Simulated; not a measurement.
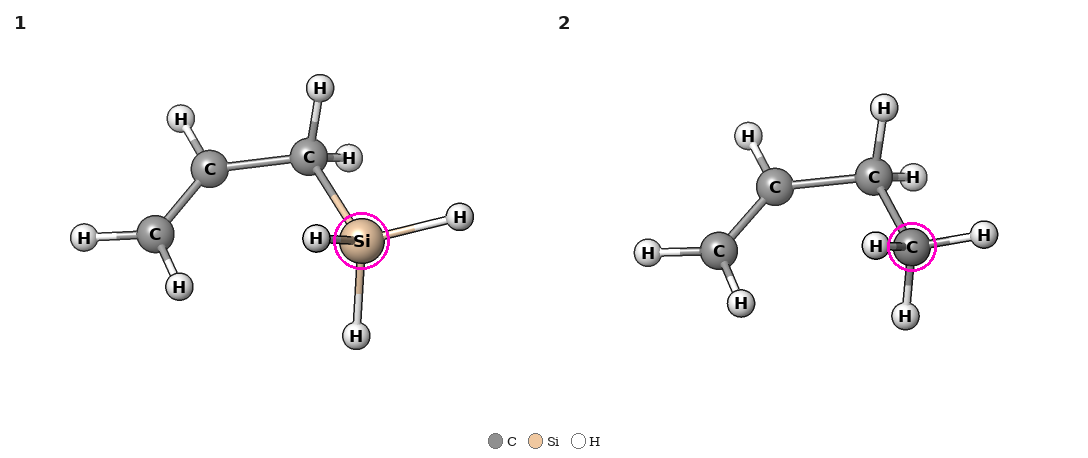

2 molecules with one skeleton, seen from the same side and at one scale; the atom that differs is circled. Each species is neutral and a spin singlet. Computed geometries: PBE0-D4/def2-TZVP optimisations, one conformation each. Properties computed with an electronic-structure code.

One atom differs, called X below: Si in panel 1, C in panel 2. Their formulas are C3H8Si (`C=CC[SiH3]`), C4H8 (`C=CCC`).

**In which is the length of X–C larger (PBE0-D4/def2-TZVP)?**

In panel 1 (X = Si).

**In which is the HOMO energy (Kohn–Sham orbital) higher (B3LYP-D4/def2-TZVPP)?**

In panel 2 (X = C).

Give the values. With PBE0-D4/def2-TZVP: length of X–C (Å), mean length of X–H (Å), mean angle C–X–H (°), dipole moment (D). With B3LYP-D4/def2-TZVPP: HOMO energy (Kohn–Sham orbital) (eV), HOMO–LUMO gap (eV).

```json
{"quantity": "length of X–C (Å)", "1 (Si)": "1.880", "2 (C)": "1.516", "2 − 1": "−0.364"}
{"quantity": "mean length of X–H (Å)", "1 (Si)": "1.487", "2 (C)": "1.092", "2 − 1": "−0.395"}
{"quantity": "mean angle C–X–H (°)", "1 (Si)": "110.4", "2 (C)": "111.1", "2 − 1": "+0.7"}
{"quantity": "dipole moment (D)", "1 (Si)": "0.88", "2 (C)": "0.50", "2 − 1": "−0.38"}
{"quantity": "HOMO energy (Kohn–Sham orbital) (eV)", "1 (Si)": "−7.36", "2 (C)": "−7.11", "2 − 1": "+0.25"}
{"quantity": "HOMO–LUMO gap (eV)", "1 (Si)": "7.38", "2 (C)": "7.39", "2 − 1": "+0.01"}
```

Wall times with 12 atoms in the input: B3LYP-D4/def2-TZVPP single point (2 runs), 4 to 6 s each; PBE0-D4/def2-TZVP relaxation (2 runs), 16 to 22 s each. They ran on 2 threads (processor not recorded). Each time covers all that its run computed. The program was a development build.
